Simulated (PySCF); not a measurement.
**One shape, several levels: Mg3S3 ((MgS)3 ring)**

We compute a comparison of 3 runs (HF/STO-3G, PBE/def2-SVPD, MP2/6-311+G**) of Mg3S3 ((MgS)3 ring). 

The results are computed with PySCF 2.14.0.

### 1 The structure to begin with

The species is Mg3S3 (6 atoms), meant as a singlet with charge 0. Geometry: a GFN2-xTB relaxation, a rough one for these elements and not checked as a minimum.

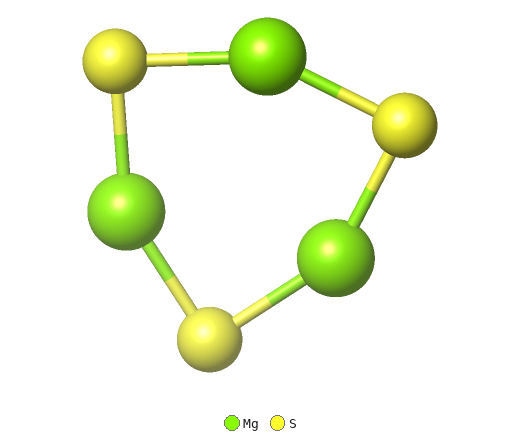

Viewed from a chosen angle; magnesium green, sulfur yellow.

### 2 Energy and forces at HF/STO-3G (run 1)

Input file run.py:

```python
# (MgS)3 ring
import pyscf.grad
from pyscf import gto, scf

mol = gto.M(
    atom=[
    ('Mg', (-1.038220, 1.215770, 0.967460)),
    ('S', (-0.664830, -0.524280, 2.437150)),
    ('Mg', (0.552040, -1.597950, 0.795830)),
    ('S', (1.434590, -1.677970, -1.334940)),
    ('Mg', (0.486210, 0.382260, -1.763370)),
    ('S', (-0.769790, 2.202170, -1.102130)),
],
    max_memory=1860,
    basis='sto-3g',
    verbose=3,
)

hf = scf.RHF(mol)
hf.conv_tol = 1e-10
hf.kernel()
if not hf.converged:
    hf = hf.newton().run(hf.mo_coeff, hf.mo_occ)

etot = hf.e_tot
print(f'total energy: {etot:.8f} hartree')
grad = hf.Gradients().kernel()
hf.analyze()
```

Run with:

```
$ OMP_NUM_THREADS=1 python run.py
```

Log:

```text
converged SCF energy = -1771.05577327239
total energy: -1771.05577327 hartree
--------------- RHF gradients ---------------
         x                y                z
0 Mg    -0.0212811516     0.0249810508     0.0199250541
1 S    -0.0229144045    -0.0181149358     0.0847145191
2 Mg     0.0110789697    -0.0329734208     0.0161505754
3 S     0.0498254758    -0.0582587810    -0.0462715344
4 Mg     0.0102245395     0.0079972003    -0.0361213997
5 S    -0.0269334288     0.0763688865    -0.0383972146
----------------------------------------------
**** MO energy ****
MO #1   energy= -90.436405215809   occ= 2
MO #2   energy= -90.4363855327212  occ= 2
MO #3   energy= -90.4363738808208  occ= 2
MO #4   energy= -48.5436869168196  occ= 2
MO #5   energy= -48.5436653992851  occ= 2
MO #6   energy= -48.5435940185104  occ= 2
MO #7   energy= -8.37884042286652  occ= 2
MO #8   energy= -8.37882658464907  occ= 2
MO #9   energy= -8.37842094973501  occ= 2
MO #10  energy= -6.00985061388176  occ= 2
MO #11  energy= -6.00950021092025  occ= 2
MO #12  energy= -6.00948868218988  occ= 2
MO #13  energy= -6.00885355642774  occ= 2
MO #14  energy= -6.00883998476318  occ= 2
MO #15  energy= -6.0088135430791   occ= 2
MO #16  energy= -6.0069952259446   occ= 2
MO #17  energy= -6.00688170305532  occ= 2
MO #18  energy= -6.00686878149188  occ= 2
MO #19  energy= -3.65897068652295  occ= 2
MO #20  energy= -3.65894918937366  occ= 2
MO #21  energy= -3.65855529575186  occ= 2
MO #22  energy= -2.09446490529801  occ= 2
MO #23  energy= -2.09444683617328  occ= 2
MO #24  energy= -2.09382375425665  occ= 2
MO #25  energy= -2.09364371137403  occ= 2
MO #26  energy= -2.09362587838616  occ= 2
MO #27  energy= -2.09327537378285  occ= 2
MO #28  energy= -2.09325415986103  occ= 2
MO #29  energy= -2.09273756731255  occ= 2
MO #30  energy= -2.09266566468353  occ= 2
MO #31  energy= -0.697504749946947 occ= 2
MO #32  energy= -0.683679245199795 occ= 2
MO #33  energy= -0.683661649217178 occ= 2
MO #34  energy= -0.236713892480778 occ= 2
MO #35  energy= -0.226138365938135 occ= 2
MO #36  energy= -0.226113721421755 occ= 2
MO #37  energy= -0.167596995828967 occ= 2
MO #38  energy= -0.154668728122569 occ= 2
MO #39  energy= -0.145151093245342 occ= 2
MO #40  energy= -0.14513875742204  occ= 2
MO #41  energy= -0.136428725507949 occ= 2
MO #42  energy= -0.136417776283303 occ= 2
MO #43  energy= 0.318062036425132  occ= 0
MO #44  energy= 0.363146068535717  occ= 0
MO #45  energy= 0.363210132187508  occ= 0
MO #46  energy= 0.434251628413788  occ= 0
MO #47  energy= 0.489744382749638  occ= 0
MO #48  energy= 0.503729638219542  occ= 0
MO #49  energy= 0.503752066108737  occ= 0
MO #50  energy= 0.597385849300286  occ= 0
MO #51  energy= 0.597416631583309  occ= 0
MO #52  energy= 0.800159049315376  occ= 0
MO #53  energy= 0.800264971153488  occ= 0
MO #54  energy= 0.803353026304563  occ= 0
 ** Mulliken atomic charges  **
charge of    0Mg =      0.93346
charge of    1S =     -0.93349
charge of    2Mg =      0.93354
charge of    3S =     -0.93356
charge of    4Mg =      0.93351
charge of    5S =     -0.93346
Dipole moment(X, Y, Z, Debye):  0.00018,  0.00084, -0.00073
```

Wall time 4.5 s (1 thread of Intel Xeon at 2.70GHz, shared host); peak memory 0.13 GiB.

### 3 Energy and forces at PBE/def2-SVPD (run 2)

Input file run.py:

```python
# (MgS)3 ring
from pyscf import gto, dft

mol = gto.M(
    atom='''
Mg    -1.038220     1.215770     0.967460
S     -0.664830    -0.524280     2.437150
Mg     0.552040    -1.597950     0.795830
S      1.434590    -1.677970    -1.334940
Mg     0.486210     0.382260    -1.763370
S     -0.769790     2.202170    -1.102130
''',
    basis='def2-svpd',
    verbose=4,
    max_memory=1860,
)

myscf = dft.RKS(mol, xc='pbe')
myscf.conv_tol = 1e-10
myscf.grids.level = 5
myscf.kernel()
if not myscf.converged:
    myscf = myscf.newton().run(myscf.mo_coeff, myscf.mo_occ)

e_tot = myscf.e_tot
print(f'total energy: {e_tot:.8f} hartree')
grad = myscf.nuc_grad_method().kernel()
dip = myscf.dip_moment()
pop, q = myscf.mulliken_pop()
```

Run with:

```
$ OMP_NUM_THREADS=1 python run.py
```

Log:

```text
PySCF version 2.14.0

[... 77 lines left out ...]
converged SCF energy = -1793.63595445278
total energy: -1793.63595445 hartree
[... 13 lines left out ...]
Dipole moment(X, Y, Z, Debye):  0.00021,  0.00058, -0.00076
[... 151 lines left out ...]
charge of    5S =     -0.97863
```

Run time: 63 s. Hardware: 1 thread of Intel Xeon at 2.70GHz, shared host; peak memory 1.6 GiB.

### 4 Energy and forces at MP2/6-311+G(d,p) (run 3)

Input file job.py:

```python
# (MgS)3 ring
import pyscf.grad
from pyscf import gto, scf, mp

mol = gto.M(
    atom=[
    ('Mg', (-1.038220, 1.215770, 0.967460)),
    ('S', (-0.664830, -0.524280, 2.437150)),
    ('Mg', (0.552040, -1.597950, 0.795830)),
    ('S', (1.434590, -1.677970, -1.334940)),
    ('Mg', (0.486210, 0.382260, -1.763370)),
    ('S', (-0.769790, 2.202170, -1.102130)),
],
    verbose=4,
    max_memory=1860,
    basis='6-311+g**',
)

mf = scf.RHF(mol)
mf.conv_tol = 1e-10
mf.kernel()
if not mf.converged:
    mf = mf.newton().run(mf.mo_coeff, mf.mo_occ)

pt = mp.MP2(mf, frozen=18).run()
etot = pt.e_tot
print('E(%s) = %.9f' % ('MP2', etot))
grad = pt.Gradients().kernel()
dip = mf.dip_moment()
pop, q = mf.mulliken_pop()
```

Run with:

```
$ OMP_NUM_THREADS=1 python job.py
```

Log:

```text
PySCF version 2.14.0

[... 60 lines left out ...]
converged SCF energy = -1791.73466662321
[... 18 lines left out ...]
Dipole moment(X, Y, Z, Debye):  0.00029,  0.00071, -0.00095
[... 187 lines left out ...]
charge of    5S =     -0.31999
```

It took 2.5 min on 1 thread of Intel Xeon at 2.70GHz, shared host; peak memory 2.1 GiB.

### 5 All runs side by side

```csv
run,level,integration grid,frozen core orbitals,energy (Eh),dipole moment (D) of the reference,HOMO energy (eV),LUMO energy (eV),wall time
1,HF/STO-3G,–,–,-1771.055773,0.00,-3.71,8.65,4.5 s
2,PBE/def2-SVPD,5,–,-1793.635954,0.00,-5.73,-2.93,63 s
3,MP2/6-311+G**,–,18,-1792.538559,0.00,-9.29,-0.22,2.5 min
```

### 6 Summary of results

| quantity | value |
| --- | --- |
| run 3: total energy | -1792.53856 Eh |
| run 3: dipole moment (Hartree–Fock density) | 0.00 D |
| run 3: HOMO energy (Hartree–Fock orbitals) | -9.29 eV |
| run 3: LUMO energy (Hartree–Fock orbitals) | -0.22 eV |
| run 3: HOMO–LUMO gap (Hartree–Fock orbitals) | 9.06 eV |
| run 3: correlation energy (18 core orbitals frozen) | -803.9 mEh |
| run 3: largest force on an atom | 0.361 eV/Å |

What this shows: In run 1 the basis is minimal, so the values are rough. All runs together took 3.7 min, the longest 2.5 min.
